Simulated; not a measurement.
A series of calculations on BH2O

### Relaxation

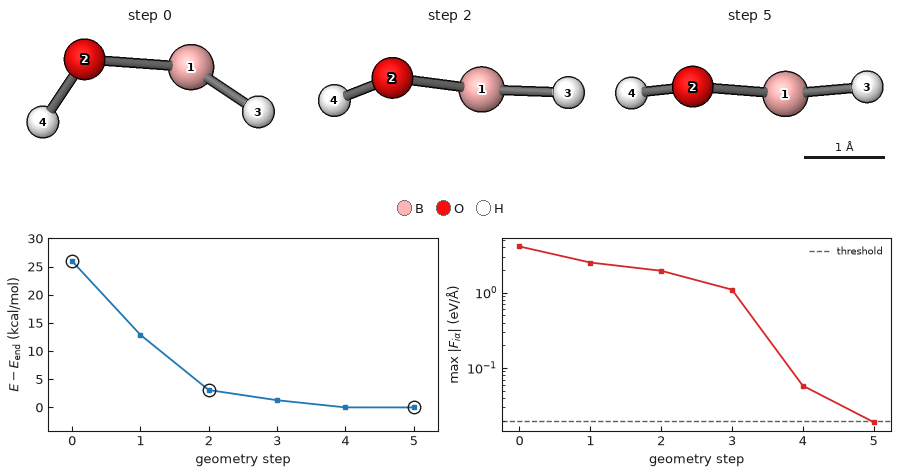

Frames of a relaxation of BH2O (multiplicity 2), marked on the history of the run. Style: ball-and-stick. Shown face on.

The run was meant to prepare an end point of a later path (hydrogen shift) calculation, from a guessed geometry; whether the relaxed structure still is that end point isn't judged here.

All numbers below come from an electronic-structure code, UKS BHLYP-D4/def2-SVPD. Settings: collinear spin; force threshold 0.02 eV/Å; at most 50 steps.

> Describe the path.

H4 moves most after the best rigid fit: 0.40 Å. By element the largest moves are H 0.40 Å, O 0.36 Å, B 0.35 Å. Some distances before and after: B1–O2 1.490 → 1.327 Å, O2–H4 1.055 → 0.953 Å. Among the angles between lasting bonds that change: B1–O2–H4 102.8° → 116.4°, O2–B1–H3 116.8° → 121.7°. Among other motions, groups turn about B1–O2 by about 80°. Over 5 geometry steps the energy falls by 26.0 kcal/mol. The largest force component goes from 4.1 to 0.019 eV/Å. From step 0 to 2: B and H atoms move most (0.31 Å), energy −22.9 kcal/mol. From step 2 to 5: H4 moves most (0.10 Å), energy −3.09 kcal/mol.

```
step  E − E(0), kcal/mol  largest force component, eV/Å
   0                0.00                         4.0857
   1              -13.09                         2.5021
   2              -22.89                         1.9458
   3              -24.70                         1.0936
   4              -25.98                         0.0582
   5              -25.98                         0.0192
```

### Relaxation

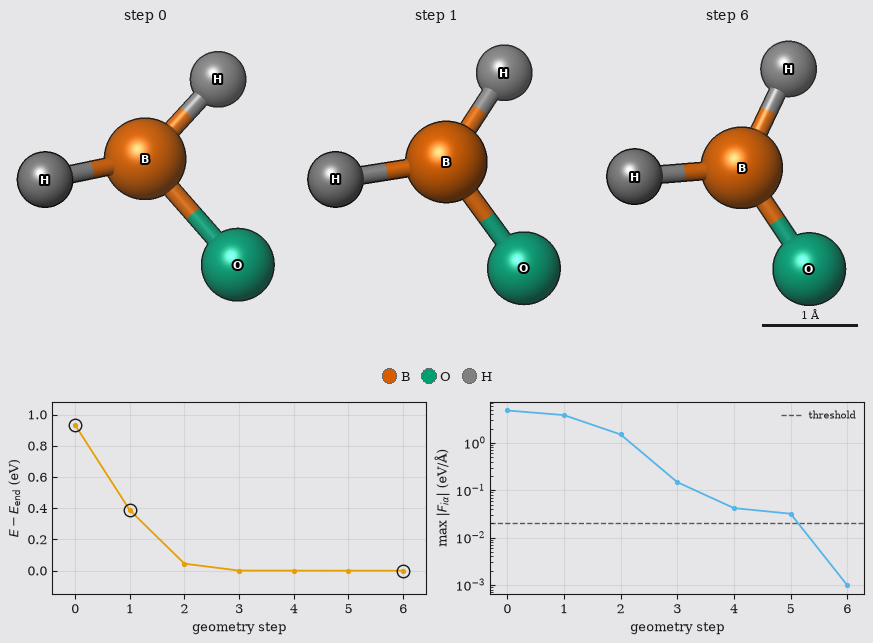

Frames of a relaxation of BH₂O (multiplicity 2), marked on the history of the run. Style: ball-and-stick. Shown at a tilt.

The run was meant to prepare an end point of a later path (hydrogen shift) calculation, from a guessed geometry; whether the relaxed structure still is that end point isn't judged here.

The calculation used UKS BHLYP-D4/def2-SVPD. Settings: collinear spin; force threshold 0.02 eV/Å; at most 50 steps.

### Describe the path.

The energy falls by 0.933 eV in 6 geometry steps. The largest force component goes from 4.8 to 0.00099 eV/Å. The atom that moves furthest after the best rigid fit is the B atom (0.19 Å). By element the largest moves are B 0.19 Å, H 0.16 Å, O 0.12 Å. Among the contacts that change: B–O 1.490 → 1.291 Å, B–H 1.170 → 1.204 Å. Bond angles that change, for instance: O–B–H 95.8° → 118.5°, H–B–H 143.9° → 123.0°. Cost: 12 s on 1 thread of Arm Neoverse V1, on a shared host, peak memory 0.12 GiB. From step 0 to 1: the B atom moves most (0.19 Å), energy −0.546 eV. From step 1 to 6: the B atom moves most (0.12 Å), energy −0.387 eV.

| step | E − E(0), eV | largest force component, eV/Å |
| --- | --- | --- |
| 0 | 0.0000 | 4.8386 |
| 1 | -0.5455 | 3.8646 |
| 2 | -0.8882 | 1.5088 |
| 3 | -0.9323 | 0.1483 |
| 4 | -0.9327 | 0.0420 |
| 5 | -0.9329 | 0.0320 |
| 6 | -0.9329 | 0.0010 |

### Path

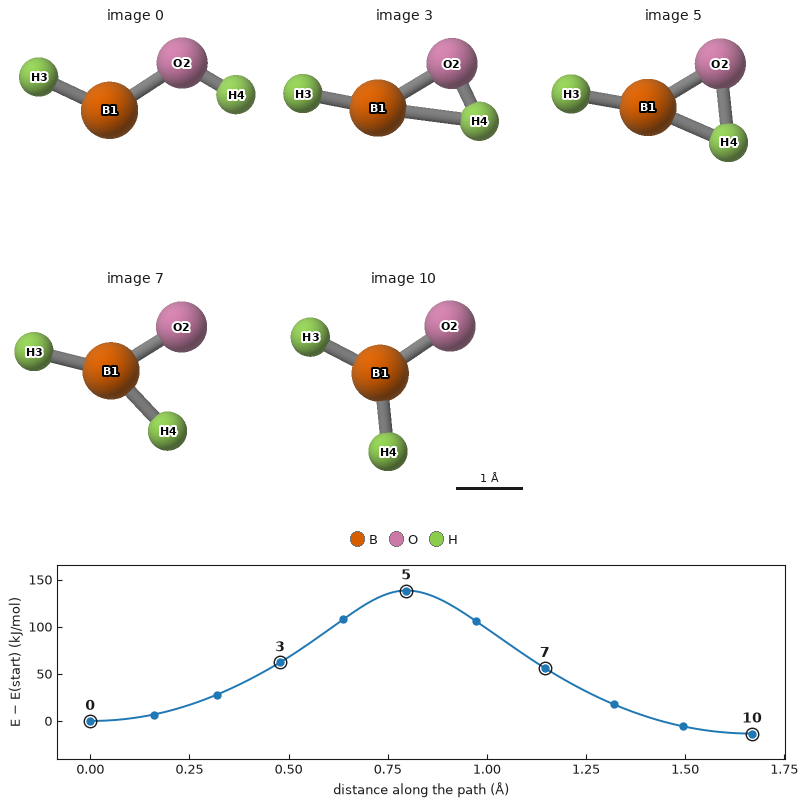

A nudged-elastic-band calculation for BH2O (multiplicity 2). Images are numbered from 0 (start) to 10 (end). Style: ball-and-stick. Shown face on.

These are results of UKS BHLYP-D4/def2-SVPD, not measurements. Settings: 9 movable images; climbing image; force threshold 0.05 eV/Å; iteration limit 60; starting path through a guess of the saddle point.

Q: Read off the barrier and say what moves.

A: The energy climbs by 138.5 kJ/mol to image 5 and then falls by 151.9 kJ/mol, so the end point sits at −13.4 kJ/mol. A hydrogen atom shifts from one atom to another. Breaking: O2–H4 (0.95 → 1.21 at the top → 2.14 Å). Forming: B1–H4 (1.95 → 1.34 at the top → 1.20 Å). The band converged in 8 iterations. The largest component of the band force went from 6.6 to 0.034 eV/Å. The climbing image converged on the top of the path. Its vibrational analysis gives one imaginary mode (1998i cm⁻¹), as a transition state must have.
